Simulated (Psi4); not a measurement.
## Polarizability calculation, with input and output: LiH

- system: LiH, SMILES [LiH]
- method: HF/def2-TZVP, RHF (Psi4 1.11)

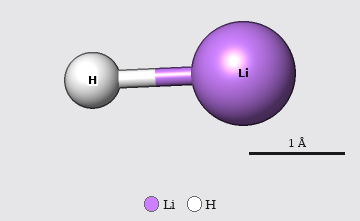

**Figure 1.** The structure as given in the input (ball-and-stick view, seen at a tilt). Sticks mark near contacts. Bond lengths as drawn: H–Li 1.60 Å.

Input (job.py)
```python
import psi4

psi4.set_memory(1600000000)
psi4.set_num_threads(1)
psi4.core.set_output_file('psi4.out', False)

geom = psi4.geometry("""
0 1
Li     0.000000     0.000000     0.000000
H      0.000000     0.000000     1.595700
units angstrom
symmetry c1
""")

psi4.set_options({
    'basis': 'def2-TZVP',
    'puream': True,
    'scf_type': 'pk',
    'd_convergence': 1e-05,
    'e_convergence': 1e-05,
})

E = psi4.properties("hf", properties=['dipole_polarizabilities'], molecule=geom)
print(f'total energy {E:.8f} hartree = {E * 27.211386:.5f} eV')
```

Hardware: 1 thread of AMD EPYC (Zen 5), 16 GiB of memory available, shared host.

Launch command:
```bash
python job.py
```

Log
```
=> Loading Basis Set <=

    Name: DEF2-TZVP
    Role: ORBITAL
    Keyword: BASIS

         ---------------------------------------------------------
                                   SCF
                              RHF Reference
                        1 Threads,   1525 MiB Core
         ---------------------------------------------------------

  ==> Geometry <==

    Molecular point group: c1
    Full point group: C_inf_v

    Geometry (in Angstrom), charge = 0, multiplicity = 1:

       Center              X                  Y                   Z               Mass
    ------------   -----------------  -----------------  -----------------  -----------------
         LI           0.000000000000     0.000000000000    -0.200426318954     7.016003436600
         H            0.000000000000     0.000000000000     1.395273681046     1.007825032230

  Running in c1 symmetry.

  Rotational constants: A = ************  B =      7.51278  C =      7.51278 [cm^-1]
  Rotational constants: A = ************  B = 225227.49726  C = 225227.49726 [MHz]
  Nuclear repulsion =    0.994881012727956

  Charge       = 0
  Multiplicity = 1
  Electrons    = 4
  Nalpha       = 2
  Nbeta        = 2

  ==> Algorithm <==

  SCF Algorithm Type is PK.
  DIIS enabled.
  MOM disabled.
  Fractional occupation disabled.
  Guess Type is SAD.
  Energy threshold   = 1.00e-05
  Density threshold  = 1.00e-05
  Integral threshold = 1.00e-12

  ==> Primary Basis <==

  Basis Set: DEF2-TZVP
    Blend: DEF2-TZVP
    Number of shells: 12
    Number of basis functions: 20
    Number of Cartesian functions: 20
    Spherical Harmonics?: true
    Max angular momentum: 1

  ==> Integral Setup <==

  Using in-core PK algorithm.
   Calculation information:
      Number of atoms:                   2
      Number of AO shells:              12
      Number of primitives:             20
      Number of atomic orbitals:        20
      Number of basis functions:        20

      Integral cutoff                 1.00e-12
      Number of threads:                 1

  Performing in-core PK
  Using 44310 doubles for integral storage.
  We computed 3081 shell quartets total.
  Whereas there are 3081 unique shell quartets.

  ==> DiskJK: Disk-Based J/K Matrices <==

    J tasked:                  Yes
    K tasked:                  Yes
    wK tasked:                  No
    Memory [MiB]:             1144
    Schwarz Cutoff:          1E-12

  Minimum eigenvalue in the overlap matrix is 3.7951678375E-02.
  Reciprocal condition number of the overlap matrix is 1.0629059730E-02.
    Using symmetric orthogonalization.

  ==> Pre-Iterations <==

  SCF Guess: Superposition of Atomic Densities via on-the-fly atomic UHF (no occupation information).

   -------------------------
    Irrep   Nso     Nmo
   -------------------------
     A         20      20
   -------------------------
    Total      20      20
   -------------------------

  ==> Iterations <==

                        Total Energy        Delta E     RMS |[F,P]|

   @RHF iter SAD:    -7.69779867237960   -7.69780e+00   0.00000e+00
   @RHF iter   1:    -7.97208256300850   -2.74284e-01   5.27342e-03 DIIS/ADIIS
   @RHF iter   2:    -7.98449192801800   -1.24094e-02   7.72704e-04 DIIS/ADIIS
   @RHF iter   3:    -7.98508660672970   -5.94679e-04   2.22490e-04 DIIS/ADIIS
   @RHF iter   4:    -7.98516439722728   -7.77905e-05   6.25914e-05 DIIS
   @RHF iter   5:    -7.98517207031424   -7.67309e-06   8.18481e-06 DIIS
  Energy and wave function converged.

  ==> Post-Iterations <==

    Orbital Energies [Eh]
    ---------------------

    Doubly Occupied:

       1A     -2.449700     2A     -0.302028

    Virtual:

       3A      0.008878     4A      0.087194     5A      0.087194
       6A      0.131437     7A      0.219076     8A      0.519459
       9A      0.671215    10A      0.671215    11A      0.762293
      12A      1.567447    13A      1.816888    14A      1.816888
      15A      2.147288    16A      2.870983    17A      6.320886
      18A      6.320886    19A      6.424845    20A     14.940313

    Final Occupation by Irrep:
              A
    DOCC [     2 ]
    NA   [     2 ]
    NB   [     2 ]

  @RHF Final Energy:    -7.98517207031424

   => Energetics <=

    Nuclear Repulsion Energy =              0.9948810127279565
    One-Electron Energy =                 -12.4566825658269131
    Two-Electron Energy =                   3.4766294827847135
    Total Energy =                         -7.9851720703142428

Computation Completed

Properties will be evaluated at   0.000000,   0.000000,   0.000000 [a0]

Properties computed using the HF density matrix

 Multipole Moments:

 ------------------------------------------------------------------------------------
     Multipole            Electronic (a.u.)      Nuclear  (a.u.)        Total (a.u.)
 ------------------------------------------------------------------------------------

 L = 1.  Multiply by 2.5417464519 to convert [e a0] to [Debye]
 Dipole X            :          0.0000000            0.0000000            0.0000000
 Dipole Y            :         -0.0000000            0.0000000           -0.0000000
 Dipole Z            :         -3.8800858            1.5004326           -2.3796532
 Magnitude           :                                                    2.3796532

 ------------------------------------------------------------------------------------

         ---------------------------------------------------------
                       CPSCF Linear Response Solver
         ---------------------------------------------------------

   ==> Requested Responses <==

    Dipole polarizabilities

   ==> Coupled-Perturbed RHF Solver <==

    Maxiter             =         100
    Convergence         =   1.000E-06
    Number of equations =           3
   -----------------------------------------------------
     Iter   Residual RMS      Max RMS  Remain  Time [s]
   -----------------------------------------------------
    Guess      1.718e+00    1.718e+00       3         0
        1      6.333e-01    7.453e-01       3         0
        2      7.774e-02    1.068e-01       3         0
        3      1.023e-02    1.268e-02       3         0
        4      7.727e-04    1.852e-03       3         0
        5      7.702e-05    1.989e-04       3         0
        6      2.358e-06    6.797e-06       1         0
        7      4.454e-07    1.060e-06       1         0
        8      1.291e-07    1.109e-07       0         0
   -----------------------------------------------------

    Solver has converged.

   ==> Response Properties <==

    => Dipole polarizabilities <=

              X          Y          Z
    ----- ---------- ---------- ----------
      X     19.79799   -0.00000   -0.00000
      Y     -0.00000   19.79799    0.00000
      Z     -0.00000    0.00000   18.61060

	total time  =          1 seconds =       0.02 minutes
```

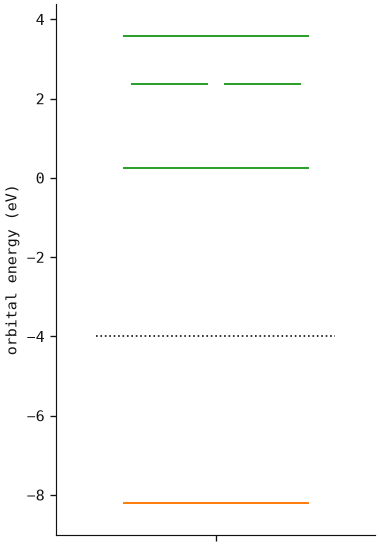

**Figure 2.** Orbital energies near the frontier; the dotted line parts filled from empty levels, and levels within 0.02 eV of each other stand side by side. Highest filled −8.22 eV, lowest empty 0.24 eV, 8.46 eV apart.

Key numbers

| quantity | value |
| --- | --- |
| outcome | converged |
| total energy | −7.985172 hartree |
| basis functions | 20 |
| HOMO | −8.22 eV |
| LUMO | 0.24 eV |
| dipole moment | 6.05 D |
| wall time | 0.8 s |
| peak memory | 0.18 GiB |
